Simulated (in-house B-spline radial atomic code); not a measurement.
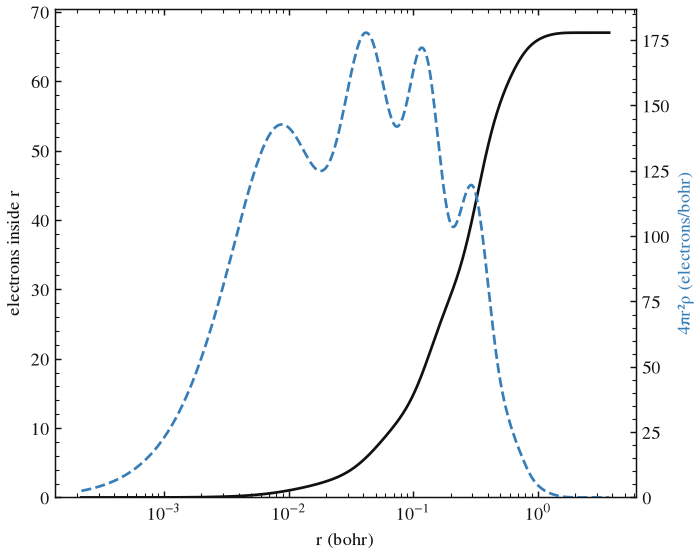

The uranium ion U²⁵⁺; electrons: [Kr] 4d10 4f13 5s2 5p5 6s1 (open shells shared over both j by 2j + 1). Theory: Dirac-Hartree-Fock, average of configuration, Fermi nucleus, basis-set limit (computed with an in-house B-spline radial code).

```
Z = 92
electrons = 67.0
configuration = [Kr] 4d10 4f13 5s2 5p5 6s1
hamiltonian = dirac
method = hf
spin_polarised = False
nucleus = fermi
rms_radius = 5.8571
mass_number = 238
atomic_mass = 238.050786936
speed_of_light = 137.035999084
```

The plot shows the number of electrons inside radius r (solid) and the radial density 4πr²ρ (dashed).

> Read the plot.

The count levels off at 67 electrons. Half of them lie within 0.242 bohr, 90 % within 0.597 bohr and 99 % within 1.11 bohr. The radial density has minima at 0.018, 0.074 and 0.21 bohr, where the count stands at 2.1, 10.8 and 30.1; these part the shells that the density resolves.

Time and hardware: the calculation behind this needed 0.89 s (wall time) on one thread (processor not recorded).
